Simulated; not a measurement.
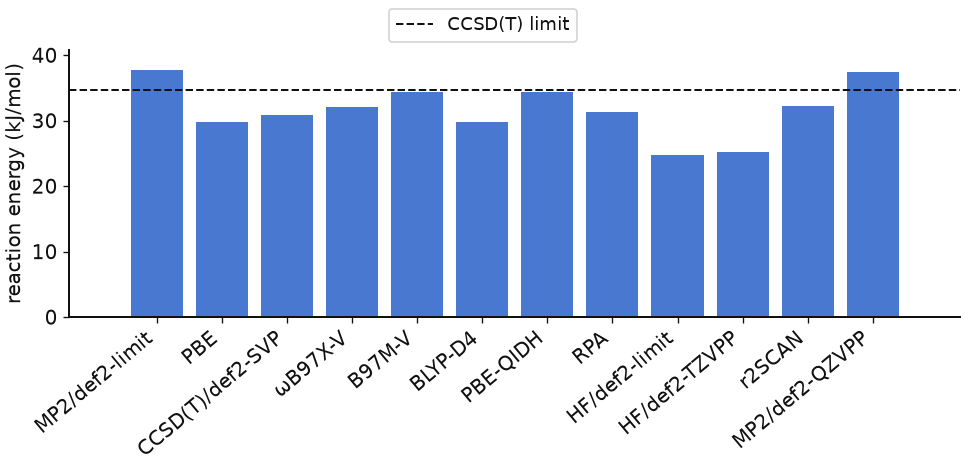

Electronic reaction energy of C₄H₁₀S (CCCSC) + GeNH₅ ([NH2][GeH3]) → C₂H₉GeN (CC[NH][GeH3]) + C₂H₆S (CSC) (SMILES in brackets) at several levels (functionals in def2-TZVPP unless a basis is named), isolated molecules at PBE0-D4 triple-zeta geometries, minima by their frequencies, no zero-point or thermal terms. The line is frozen-core CCSD(T) at the basis limit (MP2 extrapolated from triple and quadruple zeta, plus CCSD(T) less MP2 in a smaller set). PBE-QIDH and RPA hold a correlation term that converges slowly with the basis, so part of the distance to the limit is basis error. No dispersion term is added to PBE, PBE-QIDH and r2SCAN. The distance of CCSD(T)/def2-SVP and MP2/def2-QZVPP to the limit includes basis error.

### What do zero-point energy and temperature add?

Zero-point change −0.9 kJ/mol; at 298.15 K and 1 bar the CCSD(T) limit plus thermal terms gives an enthalpy of reaction of 33.8 and a free energy of 34.6 kJ/mol (harmonic PBE0-D4 modes, ideal gas).

### What range do the values span, the line included?

From 24.7 kJ/mol (HF/def2-limit) to 37.8 kJ/mol (MP2/def2-limit).

Caveats: no scalar relativity up to krypton; outer-core shells are correlated without core-valence functions, which makes the correlated values less sure; one conformer of each flexible molecule.
